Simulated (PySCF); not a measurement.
**Geometry relaxation, with input and output: C2H6Cl2Si2**

The run: geometry relaxation of C2H6Cl2Si2, SMILES [SiH3][SiH2]C=C(Cl)Cl. Method and program: PBE0-D3(BJ)/def2-SVP geometry optimisation, gas phase (PySCF 2.14.0).

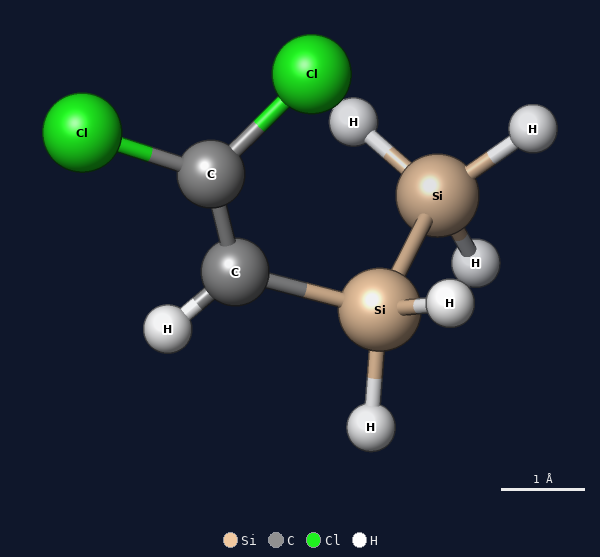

**Figure 1.** The input geometry (ball-and-stick view, seen at a tilt).

Summary

| quantity | value |
| --- | --- |
| outcome | converged |
| total energy | −1578.014361 hartree |
| dipole moment | 0.70 D |
| point group | C1 |
| hardware | 1 CPU thread, shared host |
| wall time | 94 s |
| peak memory | 0.53 GiB |

The input
```
{"job": {"xc": "PBE0", "basis": "def2-SVP", "d3": "d3bj", "grid": 1, "shake": 0.01, "kind": "geom"}, "charge": 0, "multiplicity": 1}
Si    -1.886170     0.060940     0.690120
Si    -0.085510     1.098590    -0.314200
C      1.126500    -0.182920    -0.969130
C      1.814690    -1.006920    -0.157750
Cl     1.535450    -0.990220     1.540320
Cl     2.912600    -2.206070    -0.667730
H     -3.154660     0.563900     0.105230
H     -1.956470     0.379740     2.115360
H     -1.895040    -1.365330     0.554290
H     -0.398750     1.905910    -1.490450
H      0.673510     1.975810     0.595050
H      1.353540    -0.261710    -2.010140
```

The first line tells a small driver script what to run in PySCF; the rest is the geometry in Å.

Command:
```bash
OMP_NUM_THREADS=1 python <driver script> task.json out
```

What the program printed
```
step   0  E = -1578.00827354  max force = 0.024197
step   1  E = -1578.01384228  max force = 0.007864
step   2  E = -1578.01401833  max force = 0.001705
step   3  E = -1578.01401965  max force = 0.003893
step   4  E = -1578.01406855  max force = 0.001164
step   5  E = -1578.01408701  max force = 0.000354
step   6  E = -1578.01411871  max force = 0.000451
step   7  E = -1578.01417149  max force = 0.001275
step   8  E = -1578.01424852  max force = 0.001062
step   9  E = -1578.01432778  max force = 0.000531
step  10  E = -1578.01434946  max force = 0.000375
step  11  E = -1578.01436129  max force = 0.000217
optimisation converged
```

Trajectory as extended XYZ (Å, eV, eV/Å), 12 frames, from step=0 to step=11
```
12
Properties=species:S:1:pos:R:3:forces:R:3 step=0 energy=-42939.79227
Si   -1.8862    0.0609    0.6901   -0.5020   0.8794  -0.0046
Si   -0.0855    1.0986   -0.3142    0.8385  -0.3937  -0.2548
C     1.1265   -0.1829   -0.9691    0.3450  -0.2971   1.2218
C     1.8147   -1.0069   -0.1578   -0.8345   0.4396  -0.3982
Cl    1.5354   -0.9902    1.5403    0.0095  -0.0111   0.4406
Cl    2.9126   -2.2061   -0.6677    0.3339  -0.1960  -0.1823
H    -3.1547    0.5639    0.1052   -0.1795   0.1156  -0.1801
H    -1.9565    0.3797    2.1154    0.0898   0.1632   0.6470
H    -1.8950   -1.3653    0.5543    0.1716  -1.2443  -0.2247
H    -0.3987    1.9059   -1.4905   -0.4400   0.3654  -0.4865
H     0.6735    1.9758    0.5950    0.0485   0.2451   0.4136
H     1.3535   -0.2617   -2.0101    0.1191  -0.0662  -0.9919
12
Properties=species:S:1:pos:R:3:forces:R:3 step=1 energy=-42939.94381
Si   -1.8653    0.1795    0.6777    0.0032  -0.1416   0.0075
Si    0.0199    1.1376   -0.3594   -0.0468   0.0509   0.0486
C     1.1830   -0.2157   -0.9439   -0.2146   0.2565  -0.4044
C     1.6808   -1.1376   -0.1270    0.3288  -0.3445   0.2313
Cl    1.3415   -1.1524    1.5750    0.0018   0.0031  -0.1136
Cl    2.7392   -2.4055   -0.6372   -0.1014   0.0732   0.0741
H    -3.1257    0.6953    0.0609   -0.0132   0.0213  -0.0155
H    -1.8862    0.5163    2.1342    0.0082  -0.0195  -0.0002
H    -1.8306   -1.3115    0.5128   -0.0190   0.1047   0.0106
H    -0.3851    1.9557   -1.5458    0.0469  -0.0389   0.0163
H     0.7181    2.0248    0.6227    0.0153   0.0189  -0.0379
H     1.4509   -0.3027   -2.0066   -0.0093   0.0160   0.1832
12
Properties=species:S:1:pos:R:3:forces:R:3 step=2 energy=-42939.94860
Si   -1.8677    0.1729    0.6799   -0.0015  -0.0238  -0.0033
Si    0.0179    1.1368   -0.3559   -0.0092   0.0000   0.0408
C     1.1811   -0.2130   -0.9498    0.0060  -0.0315  -0.0479
C     1.6946   -1.1338   -0.1295   -0.0015  -0.0179  -0.0168
Cl    1.3380   -1.1316    1.5655    0.0317  -0.0360   0.0297
Cl    2.7386   -2.4143   -0.6240   -0.0567   0.0877   0.0285
H    -3.1265    0.7012    0.0669    0.0053   0.0128   0.0005
H    -1.8845    0.4963    2.1392    0.0058  -0.0123   0.0022
H    -1.8426   -1.3117    0.5041   -0.0075   0.0127  -0.0065
H    -0.3820    1.9515   -1.5432    0.0112  -0.0073  -0.0146
H     0.7245    2.0261    0.6178    0.0011   0.0170  -0.0169
H     1.4489   -0.2967   -2.0077    0.0152  -0.0014   0.0043
12
Properties=species:S:1:pos:R:3:forces:R:3 step=3 energy=-42939.94863
Si   -1.8771    0.1740    0.6788   -0.0003   0.0375   0.0015
Si    0.0123    1.1355   -0.3539    0.0165  -0.0284   0.0291
C     1.1753   -0.2157   -0.9454    0.0283  -0.0789   0.2002
C     1.7017   -1.1317   -0.1240   -0.0430   0.0686  -0.1022
Cl    1.3782   -1.1521    1.5770   -0.0576   0.0647  -0.0134
Cl    2.7496   -2.3973   -0.6331    0.0446  -0.0318  -0.0409
H    -3.1309    0.7155    0.0659    0.0104   0.0065   0.0095
H    -1.8925    0.4890    2.1399    0.0035  -0.0099   0.0026
H    -1.8627   -1.3072    0.4956    0.0025  -0.0314  -0.0141
H    -0.3807    1.9428   -1.5475   -0.0100   0.0022  -0.0169
H     0.7227    2.0311    0.6109   -0.0081   0.0132  -0.0020
H     1.4446   -0.3001   -2.0010    0.0132  -0.0123  -0.0534
12
Properties=species:S:1:pos:R:3:forces:R:3 step=4 energy=-42939.94996
Si   -1.8729    0.1708    0.6796    0.0009   0.0218   0.0008
Si    0.0146    1.1344   -0.3535    0.0021  -0.0050   0.0084
C     1.1755   -0.2161   -0.9496    0.0040  -0.0112   0.0598
C     1.6974   -1.1299   -0.1263   -0.0069   0.0105  -0.0338
Cl    1.3591   -1.1329    1.5722   -0.0161   0.0087   0.0123
Cl    2.7466   -2.3993   -0.6248    0.0185  -0.0102  -0.0103
H    -3.1271    0.7150    0.0707    0.0046   0.0069   0.0078
H    -1.8857    0.4808    2.1418    0.0034  -0.0100   0.0019
H    -1.8588   -1.3106    0.4910   -0.0004  -0.0162  -0.0125
H    -0.3805    1.9452   -1.5448   -0.0076  -0.0010  -0.0109
H     0.7263    2.0276    0.6126   -0.0063   0.0111  -0.0046
H     1.4459   -0.3011   -2.0059    0.0037  -0.0053  -0.0189
12
Properties=species:S:1:pos:R:3:forces:R:3 step=5 energy=-42939.95047
Si   -1.8730    0.1706    0.6806    0.0012   0.0073   0.0023
Si    0.0125    1.1343   -0.3543    0.0026  -0.0096   0.0027
C     1.1751   -0.2168   -0.9468    0.0104  -0.0019  -0.0055
C     1.6996   -1.1305   -0.1259   -0.0182   0.0125   0.0056
Cl    1.3520   -1.1376    1.5713    0.0048  -0.0050   0.0122
Cl    2.7587   -2.3920   -0.6242    0.0026  -0.0034  -0.0002
H    -3.1269    0.7218    0.0780   -0.0006   0.0063   0.0073
H    -1.8808    0.4723    2.1446    0.0036  -0.0101   0.0013
H    -1.8624   -1.3104    0.4831   -0.0031  -0.0033  -0.0108
H    -0.3846    1.9417   -1.5480   -0.0024  -0.0096  -0.0043
H     0.7234    2.0321    0.6082   -0.0048   0.0081  -0.0038
H     1.4468   -0.3017   -2.0033    0.0041   0.0086  -0.0068
12
Properties=species:S:1:pos:R:3:forces:R:3 step=6 energy=-42939.95133
Si   -1.8704    0.1652    0.6818    0.0004  -0.0060   0.0036
Si    0.0092    1.1330   -0.3574   -0.0053   0.0057  -0.0231
C     1.1749   -0.2159   -0.9488    0.0111   0.0098  -0.0232
C     1.6987   -1.1249   -0.1228   -0.0127   0.0053   0.0190
Cl    1.3360   -1.1305    1.5723    0.0227  -0.0128  -0.0028
Cl    2.7715   -2.3786   -0.6106   -0.0025  -0.0119   0.0054
H    -3.1250    0.7371    0.1010   -0.0079   0.0038   0.0073
H    -1.8622    0.4388    2.1512    0.0034  -0.0087   0.0003
H    -1.8708   -1.3127    0.4556   -0.0067   0.0112  -0.0085
H    -0.3937    1.9359   -1.5530   -0.0007  -0.0158   0.0028
H     0.7205    2.0376    0.5985   -0.0051   0.0045  -0.0004
H     1.4517   -0.3011   -2.0046    0.0032   0.0149   0.0196
12
Properties=species:S:1:pos:R:3:forces:R:3 step=7 energy=-42939.95277
Si   -1.8713    0.1583    0.6820    0.0003  -0.0215   0.0044
Si    0.0017    1.1314   -0.3618    0.0025   0.0104  -0.0273
C     1.1773   -0.2128   -0.9448    0.0191   0.0217  -0.0656
C     1.7044   -1.1182   -0.1176   -0.0110   0.0008   0.0553
Cl    1.3347   -1.1243    1.5770    0.0278  -0.0225  -0.0203
Cl    2.7887   -2.3639   -0.6007   -0.0112  -0.0045   0.0110
H    -3.1269    0.7592    0.1339   -0.0108   0.0014   0.0063
H    -1.8409    0.3909    2.1580    0.0046  -0.0066  -0.0007
H    -1.8888   -1.3133    0.4144   -0.0091   0.0232  -0.0038
H    -0.4088    1.9234   -1.5627    0.0035  -0.0225   0.0055
H     0.7085    2.0491    0.5849   -0.0082   0.0032   0.0034
H     1.4617   -0.2959   -1.9993   -0.0075   0.0169   0.0318
12
Properties=species:S:1:pos:R:3:forces:R:3 step=8 energy=-42939.95486
Si   -1.8714    0.1469    0.6823   -0.0016  -0.0233   0.0009
Si   -0.0092    1.1305   -0.3699    0.0078   0.0102  -0.0140
C     1.1852   -0.2032   -0.9389    0.0181   0.0243  -0.0478
C     1.7131   -1.1055   -0.1088   -0.0160  -0.0242   0.0546
Cl    1.3303   -1.1238    1.5830    0.0215  -0.0053  -0.0335
Cl    2.8084   -2.3440   -0.5869   -0.0054   0.0036   0.0053
H    -3.1304    0.7829    0.1831   -0.0072   0.0005   0.0047
H    -1.8084    0.3232    2.1647    0.0059  -0.0033  -0.0006
H    -1.9126   -1.3131    0.3594   -0.0102   0.0201  -0.0001
H    -0.4308    1.9026   -1.5794    0.0045  -0.0196   0.0004
H     0.6855    2.0692    0.5653   -0.0109   0.0035   0.0049
H     1.4808   -0.2818   -1.9905   -0.0066   0.0134   0.0252
12
Properties=species:S:1:pos:R:3:forces:R:3 step=9 energy=-42939.95702
Si   -1.8741    0.1290    0.6820   -0.0020  -0.0042  -0.0031
Si   -0.0255    1.1275   -0.3803    0.0088  -0.0023   0.0074
C     1.1983   -0.1878   -0.9296    0.0088   0.0013   0.0002
C     1.7259   -1.0895   -0.0979    0.0025  -0.0004   0.0273
Cl    1.3301   -1.1233    1.5894   -0.0022   0.0002  -0.0200
Cl    2.8426   -2.3113   -0.5705   -0.0033   0.0037  -0.0073
H    -3.1351    0.8124    0.2547    0.0016   0.0019   0.0031
H    -1.7641    0.2277    2.1685    0.0049   0.0002  -0.0001
H    -1.9545   -1.3104    0.2859   -0.0069   0.0002   0.0005
H    -0.4595    1.8685   -1.6039   -0.0003  -0.0073  -0.0071
H     0.6457    2.0968    0.5412   -0.0102   0.0033   0.0035
H     1.5107   -0.2558   -1.9762   -0.0016   0.0034  -0.0044
12
Properties=species:S:1:pos:R:3:forces:R:3 step=10 energy=-42939.95761
Si   -1.8769    0.1035    0.6838   -0.0033   0.0022  -0.0060
Si   -0.0486    1.1209   -0.3938    0.0025  -0.0106   0.0098
C     1.2175   -0.1651   -0.9160    0.0006   0.0086  -0.0015
C     1.7479   -1.0644   -0.0836   -0.0115  -0.0193   0.0089
Cl    1.3174   -1.1338    1.5929    0.0105   0.0053  -0.0068
Cl    2.8973   -2.2573   -0.5518    0.0069   0.0026  -0.0042
H    -3.1326    0.8504    0.3593    0.0046   0.0030  -0.0027
H    -1.7020    0.0974    2.1668   -0.0022   0.0043  -0.0003
H    -2.0188   -1.3020    0.1942   -0.0032  -0.0042   0.0052
H    -0.5002    1.8158   -1.6380   -0.0042   0.0018  -0.0016
H     0.5858    2.1348    0.5056   -0.0040   0.0005   0.0024
H     1.5537   -0.2163   -1.9562    0.0033   0.0058  -0.0032
12
Properties=species:S:1:pos:R:3:forces:R:3 step=11 energy=-42939.95793
Si   -1.8809    0.1089    0.6839    0.0026  -0.0010  -0.0052
Si   -0.0456    1.1191   -0.3892    0.0033  -0.0112   0.0092
C     1.2156   -0.1694   -0.9169    0.0002  -0.0007   0.0015
C     1.7490   -1.0708   -0.0883    0.0013   0.0036   0.0022
Cl    1.3325   -1.1373    1.5914   -0.0068   0.0030  -0.0019
Cl    2.8954   -2.2637   -0.5643    0.0012   0.0015  -0.0033
H    -3.1357    0.8460    0.3347    0.0038   0.0031  -0.0013
H    -1.7210    0.1286    2.1686    0.0019   0.0005   0.0017
H    -2.0137   -1.3052    0.2172   -0.0024  -0.0041   0.0031
H    -0.4935    1.8210   -1.6307   -0.0029   0.0025  -0.0019
H     0.5915    2.1264    0.5157   -0.0020   0.0008   0.0011
H     1.5467   -0.2199   -1.9588   -0.0003   0.0020  -0.0053
```

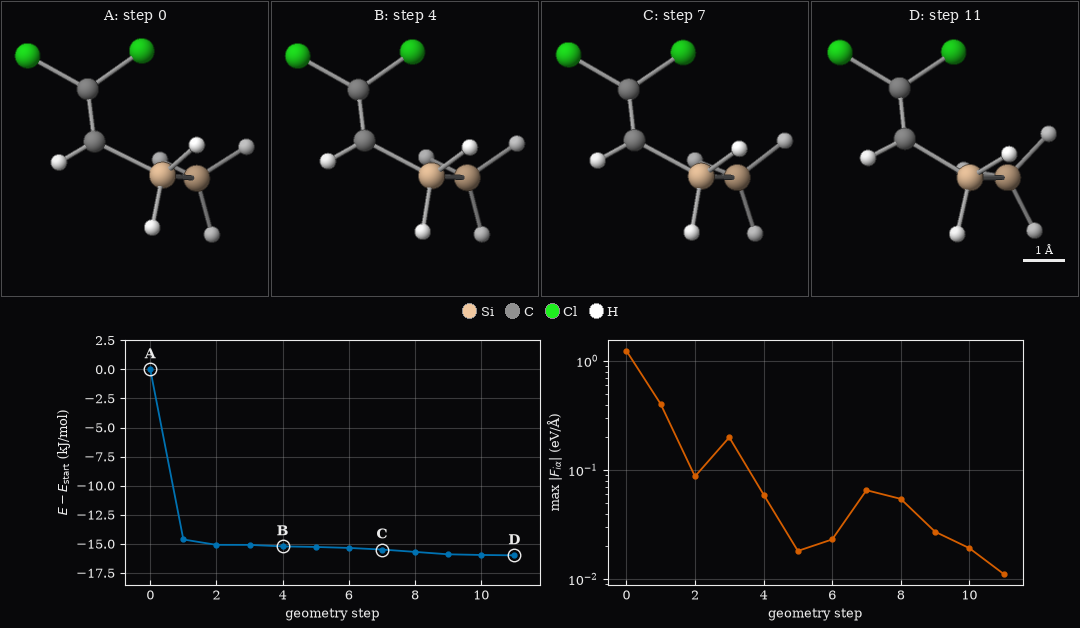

**Figure 2.** Frames of the relaxation (ball-and-stick view, seen at a tilt) above the curves, on which the letters mark them (steps are counted from 0).

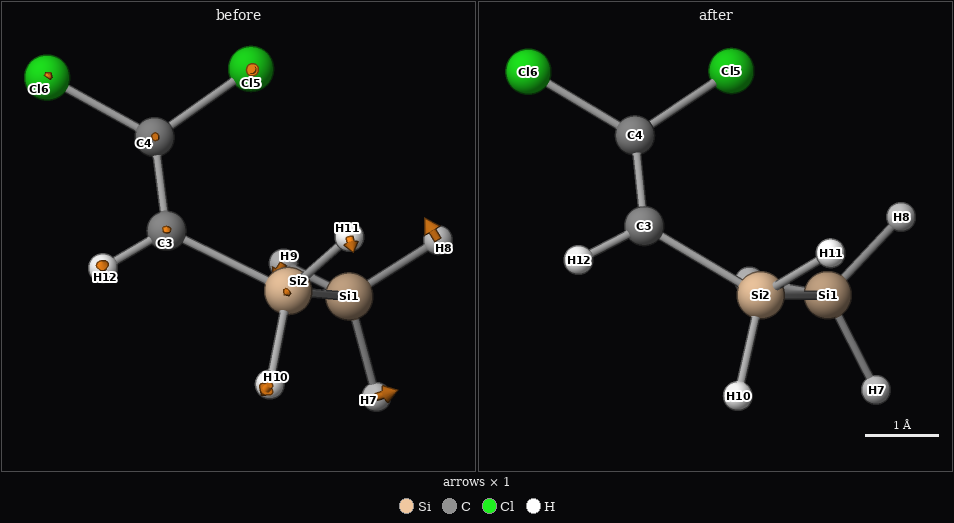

**Figure 3.** Before (left) and after (right) the relaxation, at one scale (ball-and-stick view, seen at a tilt). The orange arrows give the displacements, at true length. The atom that moves furthest after the best rigid fit is H8 (0.38 Å). By element the largest moves are H 0.38 Å, Cl 0.19 Å, Si 0.09 Å, C 0.09 Å. Distances before and after: Si1–H9 1.433 → 1.495 Å, Si1–Si2 2.308 → 2.354 Å, Si1–H8 1.462 → 1.493 Å, C3–H12 1.068 → 1.094 Å. Among the angles that change: Si1–Si2–H10 115.6° → 110.3°, Si2–Si1–H9 114.3° → 109.4°, C3–Si2–H11 106.8° → 110.2°. The energy falls by 16.0 kJ/mol in 11 geometry steps. Largest force component: 1.2 eV/Å at the start, 0.011 eV/Å at the end. (Atoms are counted from 1 in the order of the input.)

Hardware: one thread of Arm Neoverse V1. The machine was shared with other jobs.
